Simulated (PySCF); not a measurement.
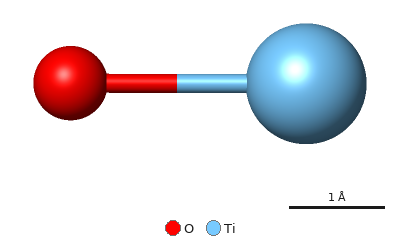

Starting structure of TiO (multiplicity 3). Style: ball-and-stick. Shown face on.

The start comes from GFN2-xTB. Its atoms were then displaced at random by about 0.03 Å.

Theory: PBE0-D3(BJ)/def2-SVP geometry optimisation, gas phase in PySCF 2.14.0, density-fitted response routines.

```xyz
2

O     1.2648   -0.0840    0.0087
Ti   -1.2150   -0.0037   -0.0309
```

Q: What does the optimiser find from here?

A: The largest moves after the best rigid fit, 0.45 Å, are those of O1 and Ti2. Largest moves by element: O 0.45 Å, Ti 0.45 Å. Some distances before and after: O1–Ti2 2.481 → 1.588 Å. After 7 geometry steps the energy has fallen by 484.8 kJ/mol.

Final geometry:

```xyz
2

O     0.8186   -0.0696    0.0016
Ti   -0.7689   -0.0182   -0.0238
```

The end point in the same view:

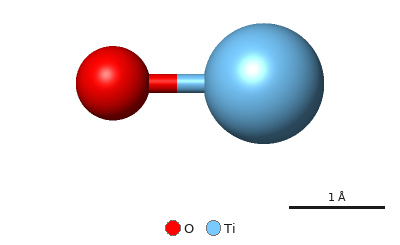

The PBE0-D3(BJ)/def2-SVP geometry optimisation behind this (2 atoms in its input) needed 14 s of wall time on one thread of Intel Xeon 6975P-C, with a peak memory of 0.24 GiB. The host was shared with other jobs, which can slow a run.
